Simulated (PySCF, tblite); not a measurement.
**C₆H₁₂BPS: geometry, infrared bands and NMR shifts**

What infrared bands and NMR shifts should C₆H₁₂BPS (`[BH3-][P+](C)(C)c1cccs1`) show?

Computed with tblite 0.8.0 and PySCF 2.14.0, with density-fitted response routines of our own, on a single molecule in the gas phase. Atoms count from 0, in the outputs and in this text.

## (1) The molecule as given

21 atoms, charge 0, multiplicity 1; geometry from: force field or distance geometry start.

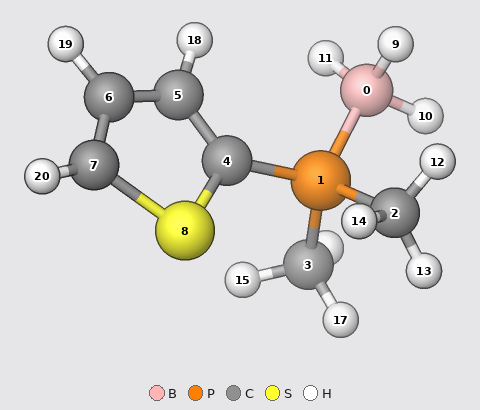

As it starts; boron pink, phosphorus orange, carbon grey, sulfur yellow, hydrogen white, atoms numbered.

## (2) Relaxing the molecule with GFN2-xTB

What the job is given:

```
{"job": {"kind": "relax", "xc": "GFN2-xTB", "basis": "xTB"}, "charge": 0, "multiplicity": 1}
B     -1.608200    -1.052200     1.309600
P     -0.889700    -0.033800    -0.084100
C     -1.584400     1.638500     0.095200
C     -1.433900    -0.652400    -1.683100
C      0.879400     0.103500    -0.066300
C      1.799800    -0.535600     0.670400
C      3.102200    -0.223800     0.458300
C      3.386600     0.703800    -0.476100
S      1.663800     1.153900    -1.104000
H     -1.563200    -0.439000     2.341200
H     -2.803700    -1.160200     1.074600
H     -1.224500    -2.167600     1.396600
H     -1.965200     1.771900     1.136400
H     -2.317500     1.860100    -0.699300
H     -0.716300     2.346200     0.011300
H     -0.514800    -0.901000    -2.245100
H     -2.047400    -1.572600    -1.589400
H     -1.955800     0.119700    -2.275000
H      1.500100    -1.286700     1.440800
H      3.925600    -0.714600     1.048600
H      4.358300     1.058800    -0.761100
```

The run is started by

```console
> OMP_NUM_THREADS=1 python probes_run.py task.json out
```

This one command runs all jobs of the session in turn.

The program printed:

```text
step      E/eV     max force
  0    -704.92188    4.273
  1    -705.50186    2.158
  2    -705.73782    1.270
  3    -705.86170    0.771
  4    -705.90718    0.616
  5    -705.94362    0.383
  6    -705.95574    0.262
  7    -705.96400    0.251
  8    -705.97300    0.265
  9    -705.98310    0.251
 10    -705.98933    0.171
 11    -705.99243    0.123
 12    -705.99461    0.111
 13    -705.99727    0.126
 14    -706.00042    0.114
 15    -706.00377    0.135
 16    -706.00713    0.173
 17    -706.01054    0.141
 18    -706.01395    0.164
 19    -706.01748    0.158
 20    -706.02126    0.140
 21    -706.02502    0.161
 22    -706.02844    0.167
 23    -706.03143    0.116
 24    -706.03398    0.106
 25    -706.03603    0.121
 26    -706.03759    0.078
 27    -706.03880    0.072
 28    -706.03991    0.067
 29    -706.04103    0.096
 30    -706.04210    0.094
 31    -706.04312    0.073
 32    -706.04423    0.092
 33    -706.04554    0.088
 34    -706.04694    0.081
 35    -706.04836    0.093
 36    -706.04991    0.112
 37    -706.05198    0.124
 38    -706.05491    0.141
 39    -706.05862    0.170
 40    -706.06291    0.169
 41    -706.06782    0.149
 42    -706.07317    0.173
 43    -706.06496    0.548
 44    -706.08085    0.181
 45    -706.08361    0.128
 46    -706.08871    0.163
 47    -706.09065    0.140
 48    -706.09414    0.104
 49    -706.09748    0.079
 50    -706.09910    0.096
 51    -706.10032    0.096
 52    -706.10381    0.112
 53    -706.10659    0.137
 54    -706.10894    0.170
 55    -706.11073    0.137
 56    -706.11186    0.069
 57    -706.11253    0.051
 58    -706.11288    0.053
 59    -706.11359    0.068
 60    -706.11444    0.067
 61    -706.11579    0.086
 62    -706.11758    0.108
 63    -706.11971    0.118
 64    -706.12188    0.099
 65    -706.12400    0.090
 66    -706.12620    0.137
 67    -706.12818    0.127
 68    -706.13117    0.161
 69    -706.13379    0.140
 70    -706.13904    0.157
 71    -706.14107    0.139
 72    -706.14417    0.155
 73    -706.14328    0.218
 74    -706.14671    0.068
 75    -706.14747    0.082
 76    -706.14886    0.119
 77    -706.15009    0.107
 78    -706.15153    0.085
 79    -706.15311    0.084
 80    -706.15520    0.082
 81    -706.15719    0.112
 82    -706.15843    0.074
 83    -706.15903    0.102
 84    -706.15939    0.136
 85    -706.16055    0.103
 86    -706.16168    0.126
 87    -706.16350    0.154
 88    -706.16510    0.113
 89    -706.16680    0.065
 90    -706.16805    0.054
 91    -706.16865    0.054
 92    -706.16931    0.079
 93    -706.16991    0.067
 94    -706.17133    0.056
 95    -706.17177    0.055
 96    -706.17245    0.054
 97    -706.17301    0.046
 98    -706.17367    0.042
 99    -706.17418    0.038
100    -706.17458    0.039
101    -706.17489    0.042
102    -706.17521    0.043
103    -706.17558    0.043
104    -706.17598    0.039
105    -706.17629    0.033
106    -706.17650    0.029
107    -706.17669    0.026
108    -706.17692    0.032
109    -706.17724    0.038
110    -706.17757    0.033
111    -706.17781    0.030
112    -706.17794    0.027
113    -706.17805    0.025
114    -706.17819    0.021
115    -706.17841    0.024
116    -706.17861    0.028
117    -706.17877    0.028
118    -706.17886    0.019
119    -706.17891    0.014
120    -706.17894    0.012
121    -706.17897    0.009
```

Relaxation path: (not every step is listed)

```csv
step,energy from step 0 (eV),largest force (eV/Å)
0,0.0000,4.2730
1,-0.5800,2.1585
2,-0.8159,1.2700
3,-0.9398,0.7708
4,-0.9853,0.6159
5,-1.0217,0.3831
6,-1.0339,0.2616
7,-1.0421,0.2514
8,-1.0511,0.2649
18,-1.0921,0.1636
28,-1.1180,0.0670
38,-1.1330,0.1414
48,-1.1723,0.1036
58,-1.1910,0.0534
68,-1.2093,0.1607
78,-1.2296,0.0855
88,-1.2432,0.1129
98,-1.2518,0.0419
108,-1.2550,0.0316
116,-1.2567,0.0277
117,-1.2569,0.0276
118,-1.2570,0.0189
119,-1.2570,0.0141
120,-1.2571,0.0123
121,-1.2571,0.0091
```

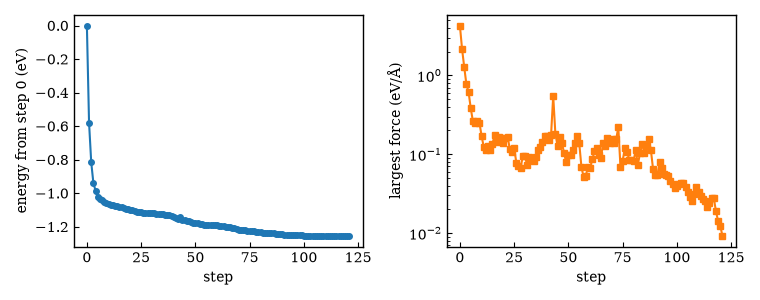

Energy and force, step by step.

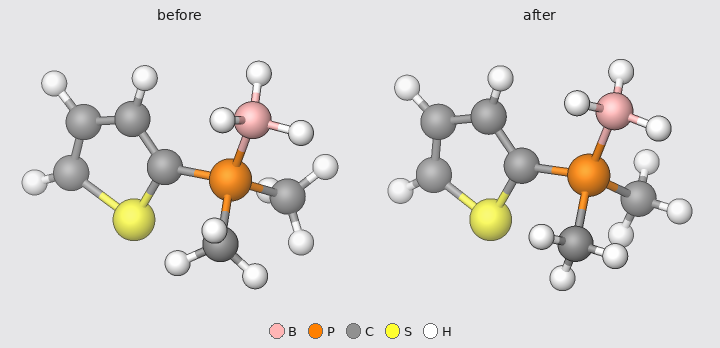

The geometry before (left) and after (right).

Close pairs (by a distance rule), those that changed most:

```csv
bond,before (Å),after (Å),change (Å)
C7–S8,1.888,1.715,-0.173
C4–S8,1.672,1.741,+0.069
C5–C6,1.356,1.411,+0.055
C6–H19,1.126,1.075,-0.051
B0–P1,1.870,1.918,+0.048
C5–H18,1.117,1.075,-0.041
P1–C3,1.799,1.836,+0.038
C2–H14,1.123,1.089,-0.034
```

The next job starts from the end point, and lists it.

## (3) Infrared spectrum with GFN2-xTB

What the job is given:

```
{"job": {"kind": "ir", "xc": "GFN2-xTB", "basis": "xTB"}, "charge": 0, "multiplicity": 1}
B     -1.664682    -1.264068     1.358474
P     -0.947990    -0.100814     0.012588
C     -1.526179     1.641293     0.053509
C     -1.305626    -0.565445    -1.727755
C      0.844722     0.104320    -0.017661
C      1.732490    -0.518754     0.809555
C      3.073663    -0.162074     0.555314
C      3.190655     0.730678    -0.460874
S      1.670776     1.155316    -1.133353
H     -1.347307    -0.790405     2.404676
H     -2.841228    -1.223931     1.158090
H     -1.185347    -2.334663     1.147779
H     -1.243652     2.080517     1.008691
H     -2.612244     1.641696    -0.021911
H     -1.097616     2.223958    -0.760991
H     -0.913201    -1.564321    -1.909930
H     -2.386389    -0.587379    -1.858981
H     -0.860589     0.138377    -2.430335
H      1.417767    -1.208802     1.571983
H      3.912388    -0.550812     1.104360
H      4.080669     1.172255    -0.863700
```

The program printed:

```text
mode    cm-1     km/mol
  1      28.4      4.27
  2      98.0      0.19
  3     107.2      7.68
  4     135.7      2.25
  5     155.2      0.35
  6     156.7      0.24
  7     178.9      0.11
  8     188.3      0.02
  9     230.9      0.55
 10     255.6      2.75
 11     284.0      3.43
 12     383.7      6.78
 13     438.2      2.87
 14     531.5      0.38
 15     558.8     18.60
 16     635.1      0.79
 17     715.3     13.64
 18     724.2     15.62
 19     730.0     17.71
 20     745.6     13.30
 21     754.8     20.80
 22     763.3     10.50
 23     821.6     26.69
 24     831.0     23.69
 25     847.7     26.42
 26     849.6      0.60
 27     855.7      0.17
 28     880.3     74.70
 29     915.7     91.72
 30     975.3     71.82
 31    1072.1      1.15
 32    1084.4    180.53
 33    1090.7     21.92
 34    1173.8      4.36
 35    1209.8     34.48
 36    1212.7     47.07
 37    1308.2      7.01
 38    1312.2      7.91
 39    1329.0      1.05
 40    1420.0      0.58
 41    1429.5      4.24
 42    1434.3      5.17
 43    1439.3     18.25
 44    1442.3      5.21
 45    1536.6      9.74
 46    2412.3    205.43
 47    2432.6    193.09
 48    2440.8    121.55
 49    2990.0      3.42
 50    2993.4     16.81
 51    3006.4      1.88
 52    3010.9     17.24
 53    3013.3      3.51
 54    3014.5      8.40
 55    3127.7      9.82
 56    3136.2      9.28
 57    3162.0      7.32
```

Which atoms move in the most intense modes:

```csv
cm⁻¹,km/mol,atoms
880,74.7,"H16 18 %, H13 18 %"
916,91.7,"H14 17 %, H17 16 %, H15 15 %, H12 15 %"
975,71.8,C4 56 %
1084,180.5,"H11 26 %, H9 26 %, H10 25 %, B0 15 %"
1213,47.1,"H9 41 %, H11 41 %, H10 11 %"
2412,205.4,H10 87 %
2433,193.1,"H11 61 %, H9 30 %"
2441,121.5,"H9 61 %, H11 30 %"
```

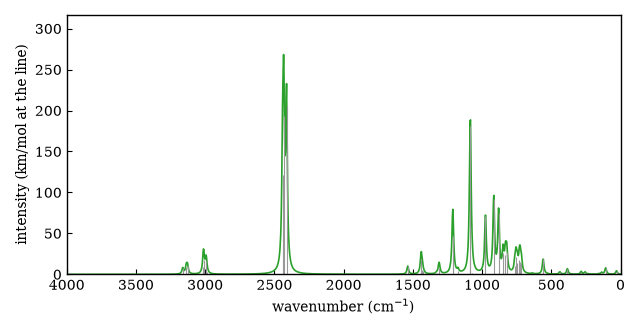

The infrared spectrum from these modes, unscaled. Lines are broadened to a width of 14 cm⁻¹ (Lorentzian).

## (4) Nuclear shieldings: PBE0/pcSseg-1

Settings changed since step 3:

```diff
@@ -1,2 +1,2 @@
-{"job": {"kind": "ir", "xc": "GFN2-xTB", "basis": "xTB"}, "charge": 0, "multiplicity": 1}
+{"job": {"kind": "nmr", "xc": "PBE0", "basis": "pcSseg-1"}, "charge": 0, "multiplicity": 1}
 B     -1.664682    -1.264068     1.358474
```

Level: GIAO PBE0/pcSseg-1 NMR shielding, non-relativistic, gas phase.

The program printed:

```text
coarse grid: 18296 points
cycle   1  E = -999.4521839363  dE =  1.293e+00  |g| = 5.455e-01  |ddm| = 4.312e+00
cycle   2  E = -999.4255527817  dE =  2.663e-02  |g| = 6.285e-01  |ddm| = 1.379e+00
cycle   3  E = -999.5330108053  dE = -1.075e-01  |g| = 1.579e-01  |ddm| = 8.842e-01
cycle   4  E = -999.5400880698  dE = -7.077e-03  |g| = 2.716e-02  |ddm| = 2.115e-01
cycle   5  E = -999.5402363295  dE = -1.483e-04  |g| = 1.263e-02  |ddm| = 3.320e-02
cycle   6  E = -999.5402741078  dE = -3.778e-05  |g| = 4.759e-03  |ddm| = 1.790e-02
cycle   7  E = -999.5402800048  dE = -5.897e-06  |g| = 1.121e-03  |ddm| = 6.175e-03
final grid: 166592 points
cycle   8  E = -999.5971832180  dE = -3.918e-05  |g| = 1.122e-02  |ddm| = 4.265e-02
cycle   9  E = -999.5971593550  dE =  2.386e-05  |g| = 1.464e-02  |ddm| = 2.407e-02
cycle  10  E = -999.5972142389  dE = -5.488e-05  |g| = 2.184e-03  |ddm| = 1.676e-02
cycle  11  E = -999.5972156047  dE = -1.366e-06  |g| = 3.970e-04  |ddm| = 2.894e-03
cycle  12  E = -999.5972156394  dE = -3.472e-08  |g| = 1.533e-04  |ddm| = 5.328e-04
cycle  13  E = -999.5972156449  dE = -5.524e-09  |g| = 5.044e-05  |ddm| = 2.018e-04
cycle  14  E = -999.5972156455  dE = -5.657e-10  |g| = 2.070e-05  |ddm| = 6.863e-05
converged SCF energy = -999.5972156455

GIAO shielding tensors (ppm)
atom      isotropic    diamagn.    paramagn.     s11        s22        s33       span
  0 B      149.522     190.557     -41.035    145.070    145.540    157.956     12.885
  1 P      337.094     967.981    -630.887    298.026    331.107    382.149     84.123
  2 C      165.195     254.218     -89.023    150.638    160.664    184.283     33.645
  3 C      164.719     254.098     -89.379    149.744    160.018    184.393     34.649
  4 C       39.533     270.651    -231.119    -30.080     24.083    124.595    154.675
  5 C       43.633     250.312    -206.679    -43.882     25.325    149.455    193.337
  6 C       55.005     255.293    -200.288    -24.544     40.157    149.401    173.946
  7 C       45.846     265.176    -219.330    -48.933     43.608    142.864    191.797
  8 S      265.904    1059.350    -793.446    118.076    278.372    401.264    283.188
  9 H       30.700      30.205       0.495     27.523     28.873     35.705      8.181
 10 H       30.891      29.736       1.155     26.989     29.629     36.054      9.064
 11 H       30.678      30.253       0.425     27.449     28.918     35.668      8.219
 12 H       30.150      31.242      -1.092     26.595     27.560     36.296      9.701
 13 H       30.280      30.374      -0.094     25.588     27.524     37.728     12.140
 14 H       30.116      31.990      -1.873     24.852     29.921     35.576     10.724
 15 H       30.131      31.203      -1.073     26.443     27.645     36.304      9.861
 16 H       30.287      30.371      -0.084     25.715     27.427     37.721     12.006
 17 H       30.147      31.966      -1.818     24.825     30.036     35.581     10.756
 18 H       23.857      33.084      -9.227     19.506     23.295     28.770      9.264
 19 H       24.498      30.237      -5.739     21.055     24.943     27.497      6.442
 20 H       24.119      30.962      -6.844     21.071     23.851     27.434      6.363
```

It took 49 s on 1 thread of Arm Neoverse V1, shared host; peak memory 1.1 GiB.

The references, computed at this level on geometries of the same kind, shield at (ppm): ¹H TMS 31.72, ¹³C TMS 186.9, ³¹P H3PO4 318.4, ¹¹B BF3·OEt2 100.1, ³³S CS2 504. Their shielding less the atom's gives the shift. The references are single molecules in the gas phase, so shifts against H2O, NH3, PH3, H3PO4 or CFCl3 are not on the usual liquid scales and can be off by tens of ppm. Atoms listed in one row are averaged.

```csv
atoms,environment,σ (ppm),δ (ppm),δ scaled to CDCl3
C4,substituted aromatic carbon next to the ring sulfur,39.5,147.4,137.5
C5,aromatic CH,43.6,143.3,137.9
C7,aromatic CH next to the ring sulfur,45.8,141.1,131.4
C6,aromatic CH,55.0,131.9,126.8
"C2, C3",methyl carbon bonded to P,165.0,22.0,19.5
H18,hydrogen on an aromatic CH,23.86,7.86,7.52
H20,hydrogen on an aromatic CH next to the ring sulfur,24.12,7.60,7.27
H19,hydrogen on an aromatic CH,24.50,7.22,6.91
"H12, H13, H14, H15, H16, H17",hydrogen on a methyl carbon bonded to P,30.19,1.53,1.55
"H9, H10, H11",hydrogen on a boron bonded to P,30.76,0.96,–
B0,"boron bonded to P, 3 H",149.5,-49.5,–
P1,"phosphorus bonded to 3 C, B",337.1,-18.7,–
S8,aromatic ring sulfur,266,238,–
```

The scaled column applies a straight-line fit of computed shieldings to shifts measured in CDCl3, with any fitted terms for Cl, Br or S neighbours (root-mean-square error 0.16 ppm for H, 1.9 ppm for C).

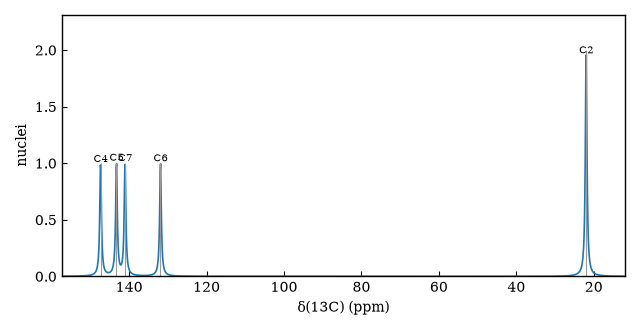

¹³C lines at the computed shifts, without couplings. Lines are broadened to a width of 0.50 ppm (Lorentzian).

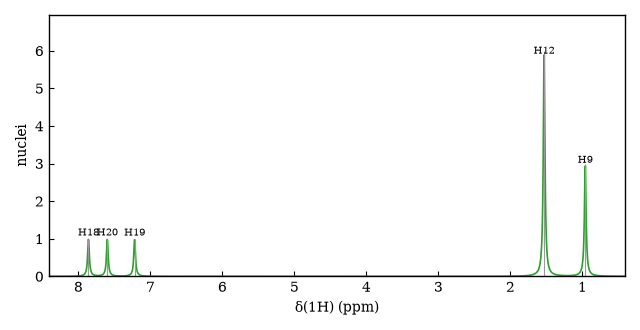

¹H lines at the computed shifts, without couplings. Lines are broadened to a width of 0.03 ppm (Lorentzian).

The run also stored atomic charges by several schemes (e):

```csv
atoms,Mulliken,IAO,Hirshfeld,ESP fit
B0,-0.18,-0.69,-0.16,-0.23
P1,0.33,1.08,0.38,0.73
"C2, C3",-0.40,-0.63,-0.15,-0.67
C4,-0.56,-0.40,-0.08,-0.22
C5,0.00,-0.15,-0.05,0.01
C6,-0.03,-0.18,-0.07,-0.27
C7,-0.26,-0.30,-0.07,-0.18
S8,0.29,0.33,0.12,0.04
```

ESP fit charges:

B0 -0.23; P1 0.73; C2 -0.67; C3 -0.67; C4 -0.22; C5 0.01; C6 -0.27; C7 -0.18; S8 0.04; H9 -0.09; H10 -0.08; H11 -0.09; H12 0.19; H13 0.20; H14 0.20; H15 0.19; H16 0.21; H17 0.19; H18 0.14; H19 0.19; H20 0.21

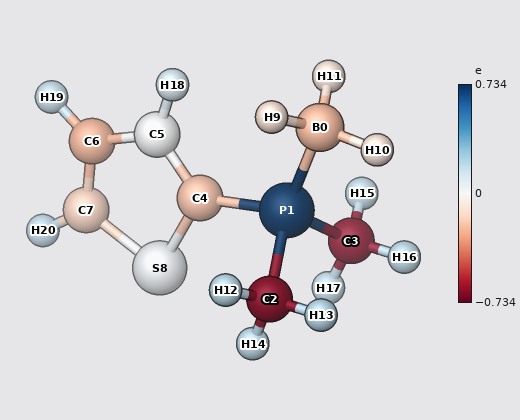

ESP fit charges, as colours on the atoms.

Mayer bond orders: B0–P1 0.87, P1–C2 1.01, P1–C3 1.01, P1–C4 0.83, C4–C5 1.59, C5–C6 1.27, C6–C7 1.58, C7–S8 1.19, S8–C4 1.12.

Ring of atoms C4, C5, C6, C7, S8: NICS(0) -11.9, NICS(1) -11.3, NICS(1)zz -25.9 ppm (means of both faces).

## (5) Summary of results

| quantity | value |
| --- | --- |
| strongest single infrared mode (GFN2-xTB) | 2412 cm⁻¹, 205 km/mol |
| zero-point energy (GFN2-xTB) | 100.1 kcal/mol |
| ¹³C shifts against TMS (PBE0/pcSseg-1, means over atoms taken as alike) | 147.4, 143.3, 141.1, 131.9, 22.0 ppm |
| ¹H shifts against TMS (PBE0/pcSseg-1, means over atoms taken as alike) | 7.86, 7.60, 7.22, 1.53, 0.96 ppm |
| ¹¹B shifts against BF3·OEt2 (PBE0/pcSseg-1) | -49.5 ppm |
| ³¹P shifts against H3PO4 (PBE0/pcSseg-1) | -18.7 ppm |
| ³³S shifts against CS2 (PBE0/pcSseg-1) | 238 ppm |

Over 121 steps the energy fell by 1.257 eV; of the close pairs, C7–S8 changed most, 1.888 to 1.715 Å. All 57 modes are real, so the xTB geometry is a minimum. The strongest single mode, at 2412 cm⁻¹, moves mainly H10. GFN2-xTB is a fitted tight-binding method: band positions and strengths are rough. Its intensities can rank the bands wrongly. At PBE0/pcSseg-1: Shielding is most anisotropic at S8 (span 283 ppm, paramagnetic term -793 ppm). NICS(1)zz of -26 ppm above the planar ring from C4 marks a diatropic (aromatic) ring current.
